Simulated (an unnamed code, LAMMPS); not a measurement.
Below: the intrinsic-atomic-orbital charge (valence less population) of liquid mixture of formic acid and dimethyl sulfoxide at 300 K.

Level of theory: Kohn-Sham DFT, PBE+D4, PAW (set soft_2), plane waves, in the unnamed code. Run with cutoff 420 eV, 1×1×1 k-mesh, Gaussian occupations, smearing width 0.025 eV, threads 8, repeats 1×1×1. One k-point samples the zone, so gaps and level spacings can miss the band edges. The program's warnings: xc potential rough in thin density. The pressure of a single frame lacks the kinetic term. Only the Γ point is sampled in the main run, in a cell whose shortest periodic width is 13 Å.

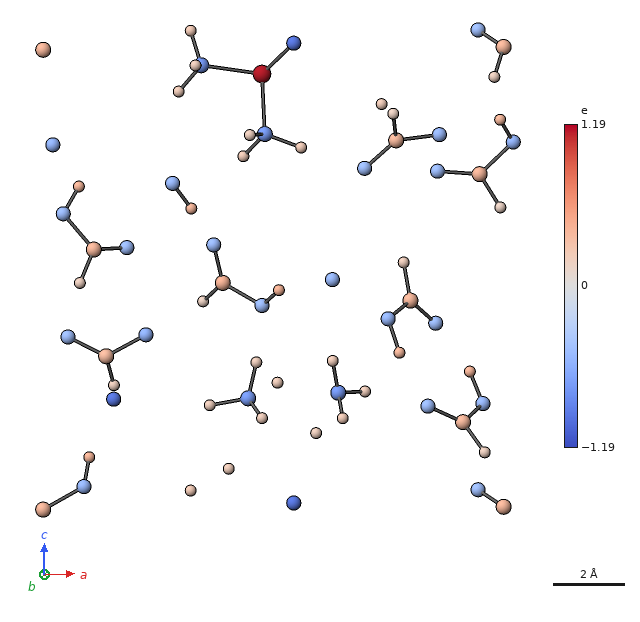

Atoms coloured by intrinsic-atomic-orbital charge (valence less population). Drawn is a slice 4 Å thick, seen along the normal of the ac plane. Bonds to atoms that aren't drawn are left out.

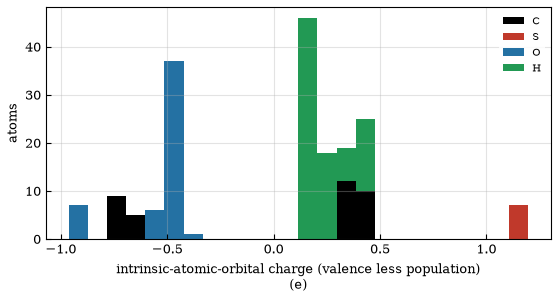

Intrinsic-atomic-orbital charge (valence less population) as a stacked histogram.

**Question.** Describe the result.

Electrons move towards the most electronegative element, O, which turns negative. Of the intrinsic-atomic-orbital charge (valence less population) by atom, the largest in size is 1.19 e, on S62; means by element: C -0.03, S 1.16, O -0.54, H 0.24.

Measured cost of this study's runs, whether or not they are used above (H86C36S7O51, 180 atoms), on shared hosts:

| program | run | level | k-mesh | cutoff | hardware | wall time |
| --- | --- | --- | --- | --- | --- | --- |
| unnamed code | SCF and DOS | PBE+D4 | 1×1×1 | 420 eV | 8 threads of Intel Xeon 6975P-C (Granite Rapids) | 18 s |
| unnamed code | SCF and DOS | r2SCAN+rVV10 | 1×1×1 | 500 eV | 8 threads of Intel Xeon 6975P-C (Granite Rapids) | 1.7 min |
| unnamed code | SCF and DOS | PBE+D4 | 2×2×2 | 420 eV | 8 threads of Intel Xeon 6975P-C (Granite Rapids) | 2.1 min |
| unnamed code | SCF and DOS (altered settings) | PBE+D4 | 1×1×1 | 300 eV | 8 threads of Intel Xeon 6975P-C (Granite Rapids) | 11 s |
| unnamed code | SCF and DOS | r2SCAN+D4 | 1×1×1 | 500 eV | 8 threads of Intel Xeon 6975P-C (Granite Rapids) | 33 s |
| unnamed code | SCF and DOS | PBE+D4, low-accuracy support functions | 1×1×1 | 420 eV | 8 threads of Intel Xeon 6975P-C (Granite Rapids) | 73 s |
| unnamed code | SCF and DOS | PBE+D4 | 1×1×1 | 1240 eV | 8 threads of Intel Xeon 6975P-C (Granite Rapids) | 72 s |

[Hosts, paths, dates, database ids (printed as entryN), source tags and the programs' standing remarks are cut or masked in the printed files.]
